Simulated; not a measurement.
System: KZrCl4.

The calculation's input:

```
crystal:
  lattice:
    - [0.0, 4.2439669134, 4.2439669134]
    - [4.2439669134, 0.0, 4.2439669134]
    - [4.2439669134, 4.2439669134, 0.0]
  atoms:
    - { symbol: K, position: [0.75, 0.75, 0.75] }
    - { symbol: Zr, position: [0.0, 0.0, 0.0], spin: 1.75 }
    - { symbol: Cl, position: [0.8771614382, 0.3742795206, 0.3742795206], spin: -0.27 }
    - { symbol: Cl, position: [0.3742795206, 0.3742795206, 0.3742795206], spin: -0.27 }
    - { symbol: Cl, position: [0.3742795206, 0.8771614382, 0.3742795206], spin: -0.27 }
    - { symbol: Cl, position: [0.3742795206, 0.3742795206, 0.8771614382], spin: -0.27 }
basis:
  ecutwfc: 420
kpoints:
  mp_grid: { grid: [8, 8, 8] }
hamiltonian:
  xc: pbe
scf:
  occupations: { method: gaussian, width: 0.1 }
output:
  forces: true
  stress: true
  eigenvalues: true
  populations: true
  write_density: true
  write_potential: true
  elf: true
  volumetric_format: npy
magnetization:
  spin_polarized: true
relax:
  adjacent_minimum: "off"
  f_tol: 0.01
  max_steps: 80
  cell: { stress_tol: 0.05 }
```

Run with:

```sh
dft run input.yaml --threads 1 --pin off --max-ram 2560MiB --backend cpu --events-out ev --progress --plain --runs-dir out
```

Below, planes, directions and counts refer to the conventional cell (a = 8.49 Å, b = 8.49 Å, c = 8.49 Å, α = 90.00°, β = 90.00°, γ = 90.00°).

Space group F-43m; a structure generated by program, which may or may not match a known phase; spin-polarised.

These are results of DFT PBE, scalar-relativistic, plane waves, PAW, not measurements.

Q: What will maps of the valence pseudo-density, electron localisation function and spin density show?

A: Zr–Cl (3.52 Å): the density is about 0.07 e/Å³ at the midpoint; the ELF is about 0.15 at the midpoint (no localised pair shows between them).
K–Cl (3.52 Å): the density is about 0.04 e/Å³ at the midpoint; the ELF is about 0.05 at the midpoint: no shared electron pair shows on this line.
The largest spin moments sit on Zr: +1.6 μB (×4) in one cell of 24 atoms, with smaller moments on other sites: Cl (up to −0.24 μB): parallel moments on the main sites in this solution. The cell of the calculation (6 atoms) carries 1.0 μB of net spin moment.

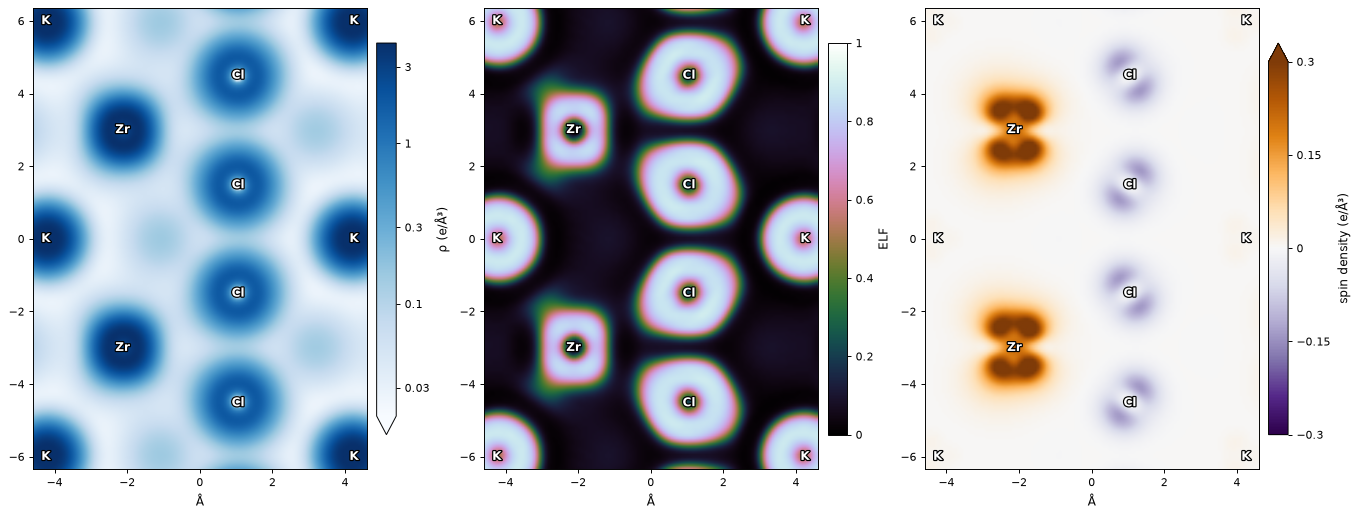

Computed valence pseudo-density, electron localisation function and spin density on the (011) plane of the conventional cell, in this order. 

The density is the valence pseudo-density of a PAW calculation; it isn't the true density close to the nuclei.

Time and hardware: the PBE cell relaxation behind this (6 atoms in its input) took 22 s (wall time) on one thread of AMD EPYC 9R45 (Zen 5), with a peak memory of 0.61 GiB. The host was shared, so the time is rough. The program was a development build.
